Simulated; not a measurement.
# Molecular dynamics of C3H8OSi (part 1 of 2)

The run: molecular dynamics of C3H8OSi. Method and program: RKS B3LYP-D4/STO-3G.

One setting was made poor on purpose. It belongs to a series of runs on one base structure; here: dynamics from the start. Figures and captions count atoms from 1; the log counts them from 0 in places.

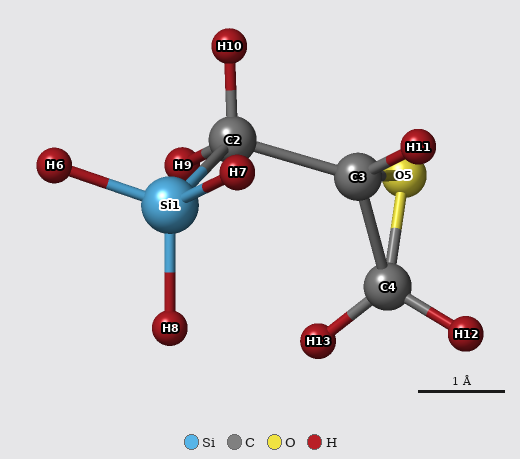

*The starting structure (ball-and-stick view, seen at a tilt; atoms are numbered from 1 in the order of the input).*

Bond lengths as drawn: C–C 1.51 to 1.55 Å, C–H 1.10 to 1.11 Å, C–O 1.48 Å, C–Si 1.89 Å and H–Si 1.44 Å.

## The input
```yaml
crystal:
  periodic: [false, false, false]
  atoms:
    - { symbol: Si, position_ang: [-1.091942, 1.071878, 1.078306] }
    - { symbol: C, position_ang: [0.163959, 0.895942, -0.317681] }
    - { symbol: C, position_ang: [0.958876, -0.426246, -0.220536] }
    - { symbol: C, position_ang: [0.428344, -1.712839, -0.809661] }
    - { symbol: O, position_ang: [1.543398, -0.990219, -1.458676] }
    - { symbol: H, position_ang: [-1.777076, 2.337843, 0.963927] }
    - { symbol: H, position_ang: [-0.415228, 1.013533, 2.352613] }
    - { symbol: H, position_ang: [-2.057561, 0.00079, 1.007678] }
    - { symbol: H, position_ang: [-0.344058, 0.929256, -1.293403] }
    - { symbol: H, position_ang: [0.874559, 1.73749, -0.29443] }
    - { symbol: H, position_ang: [1.604237, -0.510642, 0.677094] }
    - { symbol: H, position_ang: [0.674254, -2.677828, -0.330887] }
    - { symbol: H, position_ang: [-0.541461, -1.703657, -1.339544] }
basis:
  gaussian: { orbitals: STO-3G }
hamiltonian:
  xc: b3lyp
  dispersion: d4
md:
  timestep: 2.0
  n_steps: 40
  ensemble: nvt_nose_hoover
  temperature: 300.0
  initial_velocities: maxwell_boltzmann
  seed: 95706
scf:
  lower_state_search: "off"
```

Run on 1 thread of Intel Xeon @ 2.50GHz (Skylake/Cascade Lake), 189 GiB of memory available, shared host.

Launch command:
```bash
dft run input.yaml --threads 1 --pin off --max-ram 2048MiB --backend cpu --events-out ev --progress --plain --runs-dir out
```

## Output
```
Engine: dft, x86_64-unknown-linux-gnu
Functional definition: B3LYP
  parameter a0 = 0.2
  parameter ax = 0.72
  parameter ac = 0.81
  exchange = (1 - a0 - ax)*slater_x + ax*b88_x + a0*exact_x
  correlation = (1 - ac)*vwn_rpa_c + ac*lyp_c
these checks for a lower state are left out or cut short: stability, starts, cluster_reference, orbital_swaps, neighbouring_geometries, increment
545 factors; integrals over basis functions are off by at most 1.4e-5 eV
mean field evaluation 1: about -13005.7544 eV, gradient 2.2e1 eV
mean field evaluation 2: about -13004.7574 eV, gradient 3.0e1 eV
mean field evaluation 4: about -13007.3295 eV, gradient 6.3e-1 eV
mean field evaluation 8: about -13007.2538 eV, gradient 1.4e-2 eV
mean field -13007.25377306 eV, -478.0077595267 hartree, gradient 4.6e-6 eV, S^2 0.000000; 0 other end points of the search recorded, 0 dependent functions left out
the calculation of the forces begins
reference -13007.25396830 eV, -478.0077667018 hartree; 24, 24 occupied and 13, 13 virtual orbitals, 545 factors
md step     0: t =     0.00 fs  T =   300.0 K  F+E_penalty+E_count = -13007.65678856 eV  E_kin = 0.426558 eV  conserved = -13007.23023056 eV  (12 SCF iters)
these checks for a lower state are left out or cut short: stability, starts, cluster_reference, orbital_swaps, neighbouring_geometries, increment
545 factors; integrals over basis functions are off by at most 1.5e-5 eV
mean field evaluation 16: about -13007.1683 eV, gradient 2.2e-2 eV
mean field -13007.09287981 eV, -478.0018468086 hartree, gradient 2.7e-6 eV, S^2 0.000000; 0 other end points of the search recorded, 0 dependent functions left out
[... from here on the field's lines of each further geometry are left out, up to the last ...]
md step     1: t =     2.00 fs  T =   214.2 K  F+E_penalty+E_count = -13007.49629764 eV  E_kin = 0.304606 eV  conserved = -13007.19170011 eV  (19 SCF iters, 5 dispersion substeps)
md step     2: t =     4.00 fs  T =   147.2 K  F+E_penalty+E_count = -13007.41483674 eV  E_kin = 0.209268 eV  conserved = -13007.20563791 eV  (19 SCF iters, 5 dispersion substeps)
md step     3: t =     6.00 fs  T =    92.3 K  F+E_penalty+E_count = -13007.33074093 eV  E_kin = 0.131219 eV  conserved = -13007.19969851 eV  (20 SCF iters, 5 dispersion substeps)
md step     4: t =     8.00 fs  T =    66.6 K  F+E_penalty+E_count = -13007.29113027 eV  E_kin = 0.094750 eV  conserved = -13007.19668967 eV  (20 SCF iters, 5 dispersion substeps)
md step     5: t =    10.00 fs  T =   105.4 K  F+E_penalty+E_count = -13007.34951892 eV  E_kin = 0.149831 eV  conserved = -13007.20022167 eV  (20 SCF iters, 5 dispersion substeps)
md step     6: t =    12.00 fs  T =   175.5 K  F+E_penalty+E_count = -13007.45678623 eV  E_kin = 0.249519 eV  conserved = -13007.20826820 eV  (19 SCF iters, 5 dispersion substeps)
md step     7: t =    14.00 fs  T =   199.1 K  F+E_penalty+E_count = -13007.48907169 eV  E_kin = 0.283129 eV  conserved = -13007.20765643 eV  (20 SCF iters, 5 dispersion substeps)
md step     8: t =    16.00 fs  T =   192.4 K  F+E_penalty+E_count = -13007.46307432 eV  E_kin = 0.273593 eV  conserved = -13007.19201770 eV  (18 SCF iters, 5 dispersion substeps)
md step     9: t =    18.00 fs  T =   223.6 K  F+E_penalty+E_count = -13007.53708191 eV  E_kin = 0.317974 eV  conserved = -13007.22260340 eV  (18 SCF iters, 5 dispersion substeps)
md step    10: t =    20.00 fs  T =   143.7 K  F+E_penalty+E_count = -13007.38913100 eV  E_kin = 0.204255 eV  conserved = -13007.18927904 eV  (18 SCF iters, 5 dispersion substeps)
md step    11: t =    22.00 fs  T =   121.3 K  F+E_penalty+E_count = -13007.37265085 eV  E_kin = 0.172479 eV  conserved = -13007.20530811 eV  (19 SCF iters, 5 dispersion substeps)
md step    12: t =    24.00 fs  T =   110.6 K  F+E_penalty+E_count = -13007.35552932 eV  E_kin = 0.157299 eV  conserved = -13007.20409031 eV  (19 SCF iters, 5 dispersion substeps)
md step    13: t =    26.00 fs  T =    98.2 K  F+E_penalty+E_count = -13007.32633084 eV  E_kin = 0.139628 eV  conserved = -13007.19329112 eV  (19 SCF iters, 5 dispersion substeps)
md step    14: t =    28.00 fs  T =   153.7 K  F+E_penalty+E_count = -13007.41660574 eV  E_kin = 0.218527 eV  conserved = -13007.20564839 eV  (19 SCF iters, 5 dispersion substeps)
md step    15: t =    30.00 fs  T =   194.5 K  F+E_penalty+E_count = -13007.47575101 eV  E_kin = 0.276541 eV  conserved = -13007.20823721 eV  (20 SCF iters, 5 dispersion substeps)
md step    16: t =    32.00 fs  T =   179.0 K  F+E_penalty+E_count = -13007.44646442 eV  E_kin = 0.254455 eV  conserved = -13007.20268319 eV  (19 SCF iters, 5 dispersion substeps)
md step    17: t =    34.00 fs  T =   166.4 K  F+E_penalty+E_count = -13007.41967843 eV  E_kin = 0.236594 eV  conserved = -13007.19536663 eV  (20 SCF iters, 5 dispersion substeps)
md step    18: t =    36.00 fs  T =   183.4 K  F+E_penalty+E_count = -13007.46191561 eV  E_kin = 0.260813 eV  conserved = -13007.21511173 eV  (19 SCF iters, 5 dispersion substeps)
md step    19: t =    38.00 fs  T =   135.2 K  F+E_penalty+E_count = -13007.36478196 eV  E_kin = 0.192276 eV  conserved = -13007.18816702 eV  (20 SCF iters, 5 dispersion substeps)
md step    20: t =    40.00 fs  T =   156.4 K  F+E_penalty+E_count = -13007.41231789 eV  E_kin = 0.222411 eV  conserved = -13007.20717746 eV  (20 SCF iters, 5 dispersion substeps)
md step    21: t =    42.00 fs  T =   153.7 K  F+E_penalty+E_count = -13007.40587042 eV  E_kin = 0.218557 eV  conserved = -13007.20638996 eV  (20 SCF iters, 5 dispersion substeps)
md step    22: t =    44.00 fs  T =   123.2 K  F+E_penalty+E_count = -13007.34576130 eV  E_kin = 0.175165 eV  conserved = -13007.19136839 eV  (20 SCF iters, 5 dispersion substeps)
md step    23: t =    46.00 fs  T =   164.0 K  F+E_penalty+E_count = -13007.41581515 eV  E_kin = 0.233116 eV  conserved = -13007.20533515 eV  (20 SCF iters, 5 dispersion substeps)
md step    24: t =    48.00 fs  T =   192.1 K  F+E_penalty+E_count = -13007.45539276 eV  E_kin = 0.273173 eV  conserved = -13007.20726863 eV  (19 SCF iters, 5 dispersion substeps)
md step    25: t =    50.00 fs  T =   178.8 K  F+E_penalty+E_count = -13007.42491277 eV  E_kin = 0.254253 eV  conserved = -13007.19830924 eV  (18 SCF iters, 5 dispersion substeps)
md step    26: t =    52.00 fs  T =   180.4 K  F+E_penalty+E_count = -13007.42694433 eV  E_kin = 0.256438 eV  conserved = -13007.20076570 eV  (19 SCF iters, 5 dispersion substeps)
md step    27: t =    54.00 fs  T =   172.2 K  F+E_penalty+E_count = -13007.42074493 eV  E_kin = 0.244773 eV  conserved = -13007.20888063 eV  (19 SCF iters, 5 dispersion substeps)
md step    28: t =    56.00 fs  T =   135.6 K  F+E_penalty+E_count = -13007.34356368 eV  E_kin = 0.192782 eV  conserved = -13007.18608544 eV  (18 SCF iters, 5 dispersion substeps)
md step    29: t =    58.00 fs  T =   173.0 K  F+E_penalty+E_count = -13007.41867626 eV  E_kin = 0.246031 eV  conserved = -13007.21045087 eV  (18 SCF iters, 5 dispersion substeps)
md step    30: t =    60.00 fs  T =   163.9 K  F+E_penalty+E_count = -13007.39362493 eV  E_kin = 0.233059 eV  conserved = -13007.20118998 eV  (19 SCF iters, 5 dispersion substeps)
md step    31: t =    62.00 fs  T =   139.1 K  F+E_penalty+E_count = -13007.34925070 eV  E_kin = 0.197775 eV  conserved = -13007.19471382 eV  (18 SCF iters, 5 dispersion substeps)
md step    32: t =    64.00 fs  T =   155.8 K  F+E_penalty+E_count = -13007.37669910 eV  E_kin = 0.221573 eV  conserved = -13007.20099856 eV  (19 SCF iters, 5 dispersion substeps)
md step    33: t =    66.00 fs  T =   160.6 K  F+E_penalty+E_count = -13007.38784852 eV  E_kin = 0.228321 eV  conserved = -13007.20830999 eV  (20 SCF iters, 5 dispersion substeps)
md step    34: t =    68.00 fs  T =   130.1 K  F+E_penalty+E_count = -13007.31960128 eV  E_kin = 0.185031 eV  conserved = -13007.18609875 eV  (20 SCF iters, 5 dispersion substeps)
md step    35: t =    70.00 fs  T =   170.5 K  F+E_penalty+E_count = -13007.39512003 eV  E_kin = 0.242487 eV  conserved = -13007.20708787 eV  (20 SCF iters, 5 dispersion substeps)
md step    36: t =    72.00 fs  T =   177.4 K  F+E_penalty+E_count = -13007.39812115 eV  E_kin = 0.252172 eV  conserved = -13007.20386157 eV  (20 SCF iters, 5 dispersion substeps)
md step    37: t =    74.00 fs  T =   162.6 K  F+E_penalty+E_count = -13007.35499590 eV  E_kin = 0.231182 eV  conserved = -13007.18516759 eV  (19 SCF iters, 5 dispersion substeps)
md step    38: t =    76.00 fs  T =   211.8 K  F+E_penalty+E_count = -13007.45056694 eV  E_kin = 0.301084 eV  conserved = -13007.21469114 eV  (20 SCF iters, 5 dispersion substeps)
the calculation of the forces begins
reference -13006.97532521 eV, -477.9975267571 hartree; 24, 24 occupied and 13, 13 virtual orbitals, 545 factors
md step    39: t =    78.00 fs  T =   174.7 K  F+E_penalty+E_count = -13007.37481989 eV  E_kin = 0.248403 eV  conserved = -13007.19564509 eV  (18 SCF iters, 5 dispersion substeps)
these checks for a lower state are left out or cut short: stability, starts, cluster_reference, orbital_swaps, neighbouring_geometries, increment
545 factors; integrals over basis functions are off by at most 1.5e-5 eV
mean field evaluation 288: about -13006.9841 eV, gradient 2.0e0 eV
mean field -13006.92264530 eV, -477.9955908059 hartree, gradient 3.3e-6 eV, S^2 0.000000; 0 other end points of the search recorded, 0 dependent functions left out
the calculation of the forces begins
reference -13006.92284084 eV, -477.9955979918 hartree; 24, 24 occupied and 13, 13 virtual orbitals, 545 factors
md step    40: t =    80.00 fs  T =   141.5 K  F+E_penalty+E_count = -13007.32247160 eV  E_kin = 0.201257 eV  conserved = -13007.19377394 eV  (19 SCF iters, 5 dispersion substeps)
```

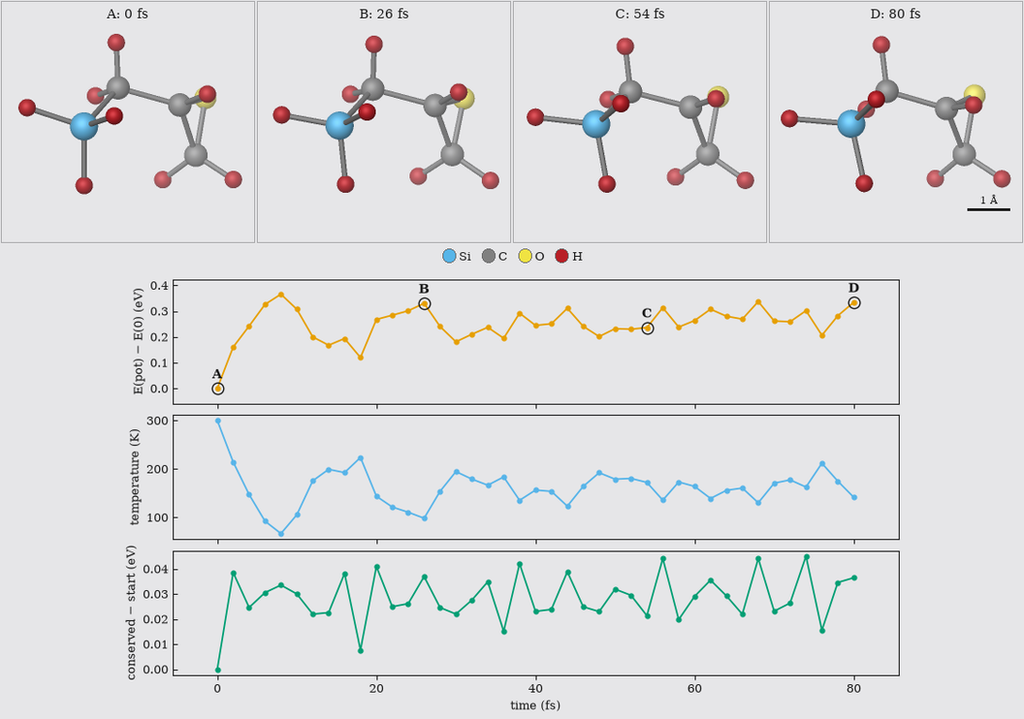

*Frames of the molecular dynamics (ball-and-stick, seen at a tilt) above the curves, on which the letters mark them.*

The trajectory kept here has 41 frames over 80 fs. The temperature starts at 300 K, ranges from 67 to 300 K and averages 163 K over the second half. The potential energy ends 0.334 eV above its first value. The conserved quantity stays within 0.045 eV. After an unweighted best fit of the last frame on the first, the root-mean-square displacement is 0.25 Å, and H8 has moved furthest (0.42 Å).

Run time: the B3LYP-D4/STO-3G dynamics run behind this (13 atoms in its input) took 4 min on one thread of Intel Xeon at 2.5 GHz (Skylake/Cascade Lake). The machine was shared, so the time is rough. The program was a development build.
